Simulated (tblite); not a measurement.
**C$_{2}$H$_{5}$OSSi: geometry relaxation**

- system: C$_{2}$H$_{5}$OSSi, multiplicity 2
- method: GFN2-xTB geometry optimisation, gas phase (tblite 0.8.0)

It belongs to a series of runs on one base structure; here: H removed from sp3 C.

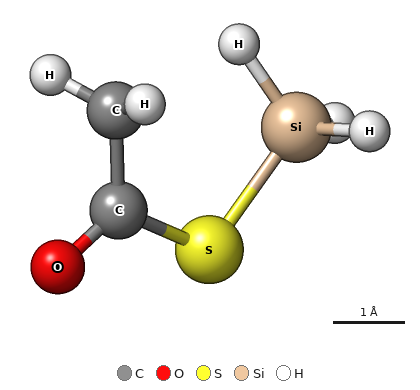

The input geometry (ball-and-stick view, seen at a tilt). Bond lengths as drawn: C–C 1.51 Å, C–H 1.08 to 1.09 Å, C–O 1.24 Å, C–S 1.81 Å, H–Si 1.47 to 1.48 Å and S–Si 2.16 Å.

The input
```
{"job": {"kind": "relax", "xc": "GFN2-xTB", "basis": "xTB"}, "charge": 0, "multiplicity": 2}
C      1.424800    -0.146200     0.523400
C      1.050800     0.957400    -0.442800
O      1.903800     1.780900    -0.800000
S     -0.626300     1.109000    -1.093700
Si    -1.708800    -0.524800    -0.176200
H      1.436700     0.199600     1.552100
H      2.250200    -0.756800     0.182000
H     -2.277700     0.007900     1.067400
H     -0.714000    -1.532400     0.243100
H     -2.730700    -1.090000    -1.077700
```

The first line tells a small driver script what to run in tblite; the rest is the geometry in Å.

Run on 1 CPU thread, shared host.

Run as:
```bash
OMP_NUM_THREADS=1 python <driver script> task.json out
```

Log
```
step      E/eV     max force
  0    -429.68636    2.755
  1    -429.76131    2.460
  2    -429.81543    0.452
  3    -429.83357    0.396
  4    -429.85097    0.464
  5    -429.86224    0.378
  6    -429.88757    0.436
  7    -429.90973    0.513
  8    -429.92663    0.424
  9    -429.93850    0.334
 10    -429.95029    0.345
 11    -429.96544    0.449
 12    -429.99361    0.852
 13    -430.03053    0.925
 14    -430.07764    0.740
 15    -430.11153    0.899
 16    -430.06983    1.602
 17    -430.14221    0.422
 18    -430.15156    0.319
 19    -430.18565    0.327
 20    -430.19128    0.269
 21    -430.19711    0.252
 22    -430.20377    0.220
 23    -430.21163    0.248
 24    -430.21884    0.242
 25    -430.22620    0.260
 26    -430.23353    0.284
 27    -430.24342    0.316
 28    -430.25781    0.398
 29    -430.27373    0.422
 30    -430.28952    0.404
 31    -430.30362    0.653
 32    -430.30140    0.740
 33    -430.32643    0.503
 34    -430.34042    0.523
 35    -430.35929    0.712
 36    -430.36784    0.566
 37    -430.38069    0.167
 38    -430.38185    0.507
 39    -430.38666    0.116
 40    -430.38769    0.094
 41    -430.38921    0.092
 42    -430.39049    0.095
 43    -430.39162    0.094
 44    -430.39267    0.090
 45    -430.39406    0.109
 46    -430.39550    0.143
 47    -430.39672    0.138
 48    -430.39774    0.111
 49    -430.39877    0.110
 50    -430.39977    0.086
 51    -430.40058    0.091
 52    -430.40125    0.080
 53    -430.40194    0.072
 54    -430.40273    0.082
 55    -430.40347    0.097
 56    -430.40406    0.103
 57    -430.40463    0.104
 58    -430.40552    0.094
 59    -430.40715    0.142
 60    -430.40938    0.158
 61    -430.41083    0.101
 62    -430.41171    0.081
 63    -430.41227    0.074
 64    -430.41275    0.066
 65    -430.41350    0.080
 66    -430.41444    0.123
 67    -430.41573    0.176
 68    -430.41739    0.222
 69    -430.41926    0.209
 70    -430.42155    0.131
 71    -430.42334    0.070
 72    -430.42406    0.139
 73    -430.42247    0.395
 74    -430.42475    0.091
 75    -430.42502    0.048
 76    -430.42545    0.100
 77    -430.42576    0.069
 78    -430.42686    0.098
 79    -430.42709    0.048
 80    -430.42733    0.061
 81    -430.42755    0.046
 82    -430.42777    0.050
 83    -430.42795    0.045
 84    -430.42812    0.031
 85    -430.42815    0.012
 86    -430.42816    0.009
```

Trajectory as extended XYZ (Å, eV, eV/Å), 21 of the 87 frames kept, from step=0 to step=86
```
10
Properties=species:S:1:pos:R:3:forces:R:3 step=0 energy=-429.68636
C     1.4248   -0.1462    0.5234   -0.2890   1.5380  -0.9490
C     1.0508    0.9574   -0.4428    1.5500   0.8400  -0.2230
O     1.9038    1.7809   -0.8000   -1.8640  -1.8890   0.7380
S    -0.6263    1.1090   -1.0937    0.6870  -0.1730   0.2730
Si   -1.7088   -0.5248   -0.1762   -0.0100  -0.5140   0.5200
H     1.4367    0.1996    1.5521   -0.1320  -0.3750  -0.1780
H     2.2502   -0.7568    0.1820   -0.1760   0.0080   0.1620
H    -2.2777    0.0079    1.0674   -0.0430   0.0270  -0.2150
H    -0.7140   -1.5324    0.2431   -0.0870   0.2030  -0.2470
H    -2.7307   -1.0900   -1.0777    0.3650   0.3370   0.1190
10
Properties=species:S:1:pos:R:3:forces:R:3 step=4 energy=-429.85097
C     1.4293   -0.0884    0.4946   -0.1040  -0.0550   0.0620
C     1.0574    0.9540   -0.4406    0.2450   0.3490  -0.1840
O     1.8836    1.7572   -0.8018   -0.0980  -0.0570  -0.1490
S    -0.5977    1.0823   -1.0708   -0.1310  -0.1250   0.0240
Si   -1.7043   -0.5457   -0.1467    0.0950   0.0090   0.1360
H     1.4169    0.1709    1.5346   -0.2530  -0.0880   0.2060
H     2.2226   -0.7463    0.1938    0.0800  -0.1040  -0.0870
H    -2.2863    0.0136    1.0589   -0.1250   0.0850   0.0840
H    -0.7098   -1.5297    0.2274    0.1730  -0.1750  -0.0320
H    -2.7029   -1.0632   -1.0719    0.1180   0.1600  -0.0580
10
Properties=species:S:1:pos:R:3:forces:R:3 step=9 energy=-429.93850
C     1.4295   -0.0411    0.4965    0.1110   0.0450  -0.0440
C     1.1040    0.9989   -0.4554    0.1410  -0.0450   0.1170
O     1.8872    1.7833   -0.9158   -0.0960  -0.0480  -0.1190
S    -0.6045    1.0210   -1.0413    0.1630   0.2340   0.0340
Si   -1.6611   -0.5807   -0.0475    0.0080   0.0640  -0.1330
H     1.2664    0.0828    1.5544   -0.2670  -0.0590  -0.1910
H     2.1852   -0.7485    0.1881   -0.0290   0.0750   0.0870
H    -2.3424    0.0465    1.0826    0.1490  -0.1830   0.0410
H    -0.6431   -1.5968    0.1988   -0.1720  -0.0010   0.1370
H    -2.6123   -0.9608   -1.0829   -0.0080  -0.0840   0.0690
10
Properties=species:S:1:pos:R:3:forces:R:3 step=13 energy=-430.03053
C     1.4588    0.0017    0.5000   -0.0080   0.2500   0.2080
C     1.2114    1.0254   -0.4292   -0.1840   0.5500  -0.7210
O     1.8772    1.7964   -1.0573    0.4250  -0.3300   0.3540
S    -0.5741    1.0922   -1.0070   -0.1870  -0.4820   0.6200
Si   -1.6200   -0.5634   -0.0442    0.0240   0.1320  -0.0260
H     1.0253   -0.0013    1.4936   -0.0610  -0.1400  -0.5000
H     2.1843   -0.7394    0.2140    0.0780   0.0100   0.2050
H    -2.3075   -0.0189    1.1280    0.1770  -0.0870  -0.0380
H    -0.6775   -1.6487    0.2510   -0.1630   0.1900  -0.0340
H    -2.5692   -0.9394   -1.0714   -0.1000  -0.0920  -0.0680
10
Properties=species:S:1:pos:R:3:forces:R:3 step=17 energy=-430.14221
C     1.4843    0.0661    0.5054   -0.1010  -0.0400  -0.0710
C     1.2406    1.0608   -0.4618    0.0650  -0.2020   0.1070
O     1.9314    1.7798   -1.1133    0.3020   0.0230  -0.0200
S    -0.5571    1.1017   -0.9170   -0.1280   0.2240  -0.0300
Si   -1.6056   -0.5488   -0.0502   -0.2750  -0.2920   0.1320
H     0.8723   -0.0663    1.3830   -0.0240   0.0830  -0.2260
H     2.1846   -0.7173    0.2645    0.1660   0.1780   0.1110
H    -2.2581   -0.0756    1.1515   -0.0690   0.1170   0.1910
H    -0.7272   -1.6526    0.2818    0.1520  -0.0990  -0.0660
H    -2.5565   -0.9431   -1.0663   -0.0880   0.0080  -0.1280
10
Properties=species:S:1:pos:R:3:forces:R:3 step=22 energy=-430.20377
C     1.4731    0.0734    0.4817    0.0820  -0.0780  -0.0990
C     1.2860    1.0617   -0.4778   -0.1400  -0.1280   0.0830
O     2.0048    1.7445   -1.1354   -0.0570   0.0750  -0.1690
S    -0.5785    1.1404   -0.8525    0.0590  -0.0410  -0.0050
Si   -1.6455   -0.5758   -0.0307    0.0230   0.0200  -0.0180
H     0.7674   -0.0780    1.2676   -0.0880  -0.0710   0.1420
H     2.2537   -0.6516    0.3331    0.1610   0.0850   0.1230
H    -2.2447   -0.0884    1.2080   -0.0440  -0.0270  -0.0690
H    -0.7285   -1.6747    0.2748   -0.0710   0.0670  -0.1360
H    -2.5790   -0.9469   -1.0912    0.0750   0.0960   0.1490
10
Properties=species:S:1:pos:R:3:forces:R:3 step=26 energy=-430.23353
C     1.4680    0.0326    0.4605    0.1010   0.1490   0.2120
C     1.2684    1.0339   -0.4827   -0.0450  -0.0350  -0.1670
O     1.9788    1.7206   -1.1559   -0.0190  -0.0850   0.0230
S    -0.5744    1.1306   -0.8359   -0.0850   0.1680  -0.1140
Si   -1.6478   -0.5653   -0.0177   -0.0010   0.0270   0.0160
H     0.7524   -0.0867    1.2546    0.1780  -0.2150  -0.0530
H     2.3458   -0.5889    0.4008   -0.0140   0.0640   0.1170
H    -2.2698   -0.0883    1.2078   -0.0090  -0.0210   0.0400
H    -0.7328   -1.6690    0.2132    0.0400  -0.0790   0.0080
H    -2.5796   -0.9148   -1.0673   -0.1450   0.0270  -0.0810
10
Properties=species:S:1:pos:R:3:forces:R:3 step=30 energy=-430.28952
C     1.5208    0.0372    0.4757   -0.2650  -0.0090   0.0120
C     1.2254    0.9632   -0.5370    0.3330   0.1260   0.1910
O     1.9628    1.6484   -1.2005   -0.0820  -0.2520  -0.0520
S    -0.5952    1.1885   -0.8238   -0.1000  -0.2910   0.1570
Si   -1.6686   -0.5487   -0.0151    0.0720   0.1870  -0.1810
H     0.7552   -0.1986    1.1959    0.1700  -0.1320  -0.0070
H     2.4884   -0.4361    0.5758   -0.1160   0.3170  -0.1020
H    -2.2898   -0.1157    1.2287    0.0780  -0.0100   0.0270
H    -0.7530   -1.6727    0.1238    0.0270   0.0180   0.0400
H    -2.6370   -0.8609   -1.0460   -0.1170   0.0460  -0.0850
10
Properties=species:S:1:pos:R:3:forces:R:3 step=34 energy=-430.34042
C     1.5337    0.0494    0.4916    0.0890  -0.2110   0.1290
C     1.2353    0.9291   -0.5462    0.1070   0.1510   0.0670
O     1.9636    1.5746   -1.2550   -0.0790  -0.1550  -0.0380
S    -0.6145    1.1975   -0.7850    0.2260  -0.0170   0.0410
Si   -1.6793   -0.5263   -0.0307   -0.2040  -0.2680  -0.0170
H     0.7547   -0.3073    1.1415    0.1540  -0.0440   0.0300
H     2.5547   -0.2818    0.6827   -0.3770   0.3270  -0.1560
H    -2.2816   -0.1434    1.2473    0.1280  -0.0250  -0.0980
H    -0.7704   -1.6715    0.0760   -0.0880   0.1460  -0.0030
H    -2.6872   -0.8157   -1.0449    0.0440   0.0950   0.0450
10
Properties=species:S:1:pos:R:3:forces:R:3 step=39 energy=-430.38666
C     1.5497    0.0599    0.5255    0.0330  -0.0150  -0.0040
C     1.2296    0.8891   -0.5428   -0.0630  -0.0760  -0.0530
O     1.9536    1.4691   -1.3083    0.0240   0.0600  -0.0350
S    -0.6110    1.1924   -0.7522    0.0800   0.0040   0.0430
Si   -1.7196   -0.5319   -0.0565   -0.0300  -0.0130   0.0190
H     0.8252   -0.4482    1.1266   -0.0850   0.0450   0.0650
H     2.5895   -0.0636    0.7735    0.0470   0.0460   0.0030
H    -2.2592   -0.1673    1.2473    0.0210  -0.0190   0.0100
H    -0.7908   -1.6500    0.0147   -0.0380  -0.0660  -0.0330
H    -2.7582   -0.7447   -1.0503    0.0130   0.0340  -0.0170
10
Properties=species:S:1:pos:R:3:forces:R:3 step=43 energy=-430.39162
C     1.5564    0.0537    0.5254   -0.0150   0.0230  -0.0270
C     1.2295    0.8696   -0.5536    0.0630   0.0090  -0.0140
O     1.9510    1.4573   -1.3179    0.0190  -0.0140  -0.0240
S    -0.5968    1.1886   -0.7307   -0.0930   0.0010   0.0110
Si   -1.7262   -0.5351   -0.0538    0.0320  -0.0220  -0.0180
H     0.8194   -0.4475    1.1226    0.0640   0.0450   0.0440
H     2.5980   -0.0207    0.7916   -0.0440  -0.0220   0.0360
H    -2.2559   -0.1740    1.2554    0.0200  -0.0350  -0.0020
H    -0.8025   -1.6624   -0.0068   -0.0690  -0.0240  -0.0150
H    -2.7640   -0.7248   -1.0548    0.0220   0.0400   0.0100
10
Properties=species:S:1:pos:R:3:forces:R:3 step=47 energy=-430.39672
C     1.5616    0.0568    0.5245    0.0010   0.0170   0.0190
C     1.2411    0.8494   -0.5700   -0.0430   0.1310   0.0130
O     1.9521    1.4382   -1.3412   -0.0280  -0.0940  -0.0160
S    -0.6002    1.1872   -0.7057    0.0550   0.0160  -0.0270
Si   -1.7276   -0.5416   -0.0577   -0.0340   0.0060   0.0260
H     0.8339   -0.4374    1.1383   -0.0020   0.0360  -0.0170
H     2.5953    0.0267    0.8215    0.0430  -0.0410   0.0290
H    -2.2414   -0.1968    1.2628    0.0110  -0.0440  -0.0100
H    -0.8373   -1.6910   -0.0348    0.0200  -0.0490  -0.0130
H    -2.7688   -0.6868   -1.0600   -0.0220   0.0220  -0.0050
10
Properties=species:S:1:pos:R:3:forces:R:3 step=52 energy=-430.40125
C     1.5673    0.0727    0.5306   -0.0190   0.0450   0.0630
C     1.2443    0.8573   -0.5711    0.0240  -0.0740   0.0050
O     1.9506    1.4100   -1.3718    0.0070  -0.0020  -0.0010
S    -0.5915    1.1929   -0.6928   -0.0520  -0.0210   0.0030
Si   -1.7249   -0.5465   -0.0605   -0.0030  -0.0230  -0.0260
H     0.8319   -0.4136    1.1418   -0.0130   0.0270  -0.0040
H     2.5959    0.0404    0.8475    0.0220  -0.0120  -0.0340
H    -2.2252   -0.2324    1.2722    0.0090  -0.0130  -0.0040
H    -0.8652   -1.7245   -0.0558    0.0160   0.0500  -0.0310
H    -2.7742   -0.6516   -1.0627    0.0100   0.0240   0.0300
10
Properties=species:S:1:pos:R:3:forces:R:3 step=56 energy=-430.40406
C     1.5719    0.0964    0.5521    0.0210  -0.0100  -0.0510
C     1.2470    0.8423   -0.5732   -0.0160   0.0190   0.0010
O     1.9428    1.3770   -1.3939    0.0400  -0.0150  -0.0170
S    -0.5934    1.1837   -0.6831   -0.0020   0.0130   0.0000
Si   -1.7256   -0.5563   -0.0642   -0.0210   0.0290   0.0200
H     0.8358   -0.3954    1.1533   -0.0550  -0.0060   0.0870
H     2.6024    0.0628    0.8613    0.0140   0.0030   0.0000
H    -2.2161   -0.2596    1.2773    0.0250  -0.0300  -0.0150
H    -0.8743   -1.7374   -0.0928    0.0340   0.0210  -0.0230
H    -2.7816   -0.6088   -1.0592   -0.0400  -0.0230  -0.0030
10
Properties=species:S:1:pos:R:3:forces:R:3 step=60 energy=-430.40938
C     1.5814    0.1200    0.5813   -0.1030   0.0060  -0.0170
C     1.2473    0.8220   -0.5706   -0.0100  -0.0210  -0.0050
O     1.9405    1.3032   -1.4263   -0.0070  -0.0100  -0.0020
S    -0.5976    1.1844   -0.6759    0.0820   0.0190   0.0240
Si   -1.7371   -0.5605   -0.0858    0.1170  -0.0280  -0.0820
H     0.8391   -0.3094    1.2279    0.0500   0.0160   0.0080
H     2.6201    0.0796    0.8679   -0.0640  -0.0090   0.0000
H    -2.1738   -0.3408    1.2795   -0.0460   0.0420   0.1450
H    -0.8864   -1.7391   -0.1750    0.0300   0.0160  -0.0510
H    -2.8245   -0.5547   -1.0455   -0.0500  -0.0310  -0.0200
10
Properties=species:S:1:pos:R:3:forces:R:3 step=64 energy=-430.41275
C     1.5732    0.1255    0.5889   -0.0070  -0.0190   0.0170
C     1.2399    0.8157   -0.5695   -0.0060   0.0080  -0.0190
O     1.9404    1.2851   -1.4274   -0.0010  -0.0310  -0.0120
S    -0.5934    1.1844   -0.6801   -0.0240   0.0490   0.0120
Si   -1.7322   -0.5640   -0.0927   -0.0080   0.0220   0.0460
H     0.8406   -0.2650    1.2683   -0.0170  -0.0080  -0.0110
H     2.6161    0.0603    0.8519   -0.0230   0.0000   0.0200
H    -2.1680   -0.3560    1.2865    0.0380   0.0050  -0.0540
H    -0.8704   -1.7313   -0.2094    0.0170   0.0020  -0.0320
H    -2.8375   -0.5500   -1.0390    0.0320  -0.0290   0.0330
10
Properties=species:S:1:pos:R:3:forces:R:3 step=69 energy=-430.41926
C     1.5511    0.1455    0.6133    0.0580  -0.0330  -0.0630
C     1.2340    0.7892   -0.5780    0.0610   0.0260  -0.0050
O     1.9391    1.1909   -1.4674   -0.1500  -0.0760   0.1240
S    -0.5919    1.2307   -0.6462   -0.0190  -0.0390  -0.0080
Si   -1.7123   -0.5488   -0.1036    0.0520  -0.0500  -0.0560
H     0.8137   -0.2269    1.2997    0.0070   0.0450  -0.0480
H     2.5942    0.0818    0.8845   -0.0820   0.0070   0.0150
H    -2.1106   -0.4078    1.2898    0.0350   0.0230   0.0480
H    -0.8483   -1.7035   -0.3187    0.0110   0.0490   0.0120
H    -2.8602   -0.5464   -0.9959    0.0260   0.0470  -0.0190
10
Properties=species:S:1:pos:R:3:forces:R:3 step=73 energy=-430.42247
C     1.5459    0.1953    0.6720   -0.1250   0.0380  -0.0370
C     1.2208    0.7117   -0.5749    0.1120   0.0210  -0.2500
O     1.8821    0.9539   -1.5520   -0.1960  -0.0670   0.3360
S    -0.5899    1.2539   -0.5761    0.0430   0.0060  -0.0160
Si   -1.6903   -0.5617   -0.1446   -0.0560  -0.0340   0.0280
H     0.7982   -0.0585    1.4013    0.0520   0.0080  -0.0530
H     2.5810    0.1713    0.9623    0.0550  -0.0170   0.0130
H    -1.9698   -0.5693    1.2936    0.0690  -0.0180  -0.1160
H    -0.8586   -1.6810   -0.5760   -0.0430   0.0660   0.0610
H    -2.9106   -0.4110   -0.9282    0.0890  -0.0020   0.0340
10
Properties=species:S:1:pos:R:3:forces:R:3 step=77 energy=-430.42576
C     1.5391    0.1888    0.6643   -0.0260   0.0020  -0.0070
C     1.2164    0.7234   -0.5751   -0.0030  -0.0150  -0.0420
O     1.8867    0.9824   -1.5374   -0.0380  -0.0010   0.0570
S    -0.5935    1.2576   -0.5892    0.0130   0.0000  -0.0070
Si   -1.6880   -0.5579   -0.1399   -0.0050   0.0200   0.0190
H     0.7940   -0.0739    1.3899   -0.0070  -0.0050   0.0010
H     2.5768    0.1424    0.9491    0.0010   0.0000  -0.0070
H    -1.9771   -0.5486    1.2909    0.0470  -0.0100  -0.0140
H    -0.8465   -1.6745   -0.5420    0.0140  -0.0090   0.0250
H    -2.8989   -0.4350   -0.9333    0.0050   0.0170  -0.0230
10
Properties=species:S:1:pos:R:3:forces:R:3 step=82 energy=-430.42777
C     1.5175    0.1791    0.6606    0.0050   0.0020  -0.0250
C     1.2013    0.7238   -0.5767   -0.0030   0.0150   0.0000
O     1.8801    0.9865   -1.5319    0.0030  -0.0090   0.0070
S    -0.5972    1.2729   -0.5946   -0.0170   0.0000  -0.0110
Si   -1.6752   -0.5494   -0.1385    0.0120  -0.0390  -0.0290
H     0.7715   -0.0748    1.3876   -0.0110  -0.0090   0.0090
H     2.5558    0.1189    0.9398    0.0070  -0.0040   0.0100
H    -1.9406   -0.5439    1.2948   -0.0090   0.0070   0.0190
H    -0.8221   -1.6670   -0.5217   -0.0110   0.0250   0.0020
H    -2.8825   -0.4415   -0.9419    0.0240   0.0100   0.0180
10
Properties=species:S:1:pos:R:3:forces:R:3 step=86 energy=-430.42816
C     1.5126    0.1691    0.6507    0.0010  -0.0040   0.0010
C     1.1989    0.7371   -0.5772    0.0020  -0.0010   0.0000
O     1.8866    1.0187   -1.5209    0.0020   0.0050  -0.0070
S    -0.6016    1.2722   -0.6071    0.0020  -0.0040  -0.0030
Si   -1.6711   -0.5502   -0.1307   -0.0020   0.0020   0.0030
H     0.7660   -0.1002    1.3725    0.0000   0.0020  -0.0030
H     2.5511    0.0998    0.9285   -0.0050  -0.0010   0.0060
H    -1.9574   -0.5153    1.2992    0.0000  -0.0030   0.0000
H    -0.8094   -1.6679   -0.4871    0.0060   0.0010   0.0010
H    -2.8669   -0.4586   -0.9504   -0.0070   0.0020   0.0020
```

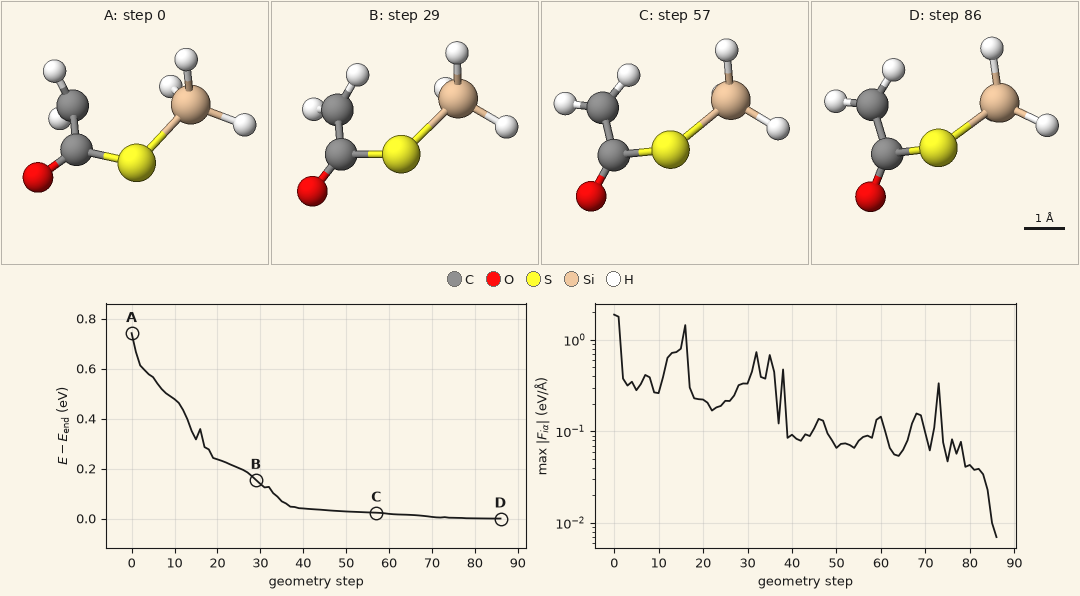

Frames of the relaxation (ball-and-stick view, seen at a tilt) above the curves, on which the letters mark them (steps are counted from 0).

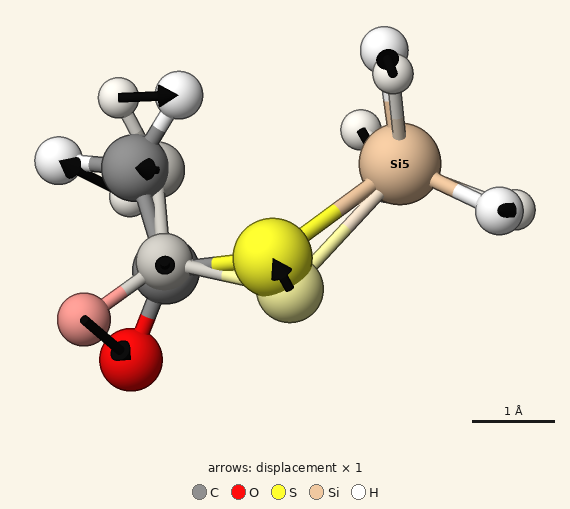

Start (faint) and end (solid) with the displacements as black arrows, at true length (ball-and-stick view, seen at a tilt). The two geometries are laid on each other by the best rigid fit. After 86 geometry steps the energy has fallen by 0.742 eV. The largest force component goes from 1.9 to 0.007 eV/Å. The largest move after the best rigid fit is that of H7, 1.21 Å. Largest moves by element: H 1.21 Å, O 1.08 Å, S 0.47 Å, C 0.38 Å, Si 0.07 Å. Among the contacts that change: C1–C2 1.514 → 1.389 Å, C2–S4 1.805 → 1.879 Å, C2–O3 1.238 → 1.201 Å, Si5–H10 1.475 → 1.453 Å. Among the angles that change: C1–C2–O3 119.9° → 131.4°, C1–C2–S4 121.4° → 110.3°, C2–C1–H6 112.0° → 122.7°. (Atoms are counted from 1 in the order of the input.)

Summary

```csv
quantity,value
outcome,converged
total energy,−430.4282 eV
peak memory,0.18 GiB
```

Run time: the GFN2-xTB geometry optimisation behind this (10 atoms in its input) took 0.39 s (wall time) on one thread of Arm Neoverse V2. The machine was shared with other jobs.
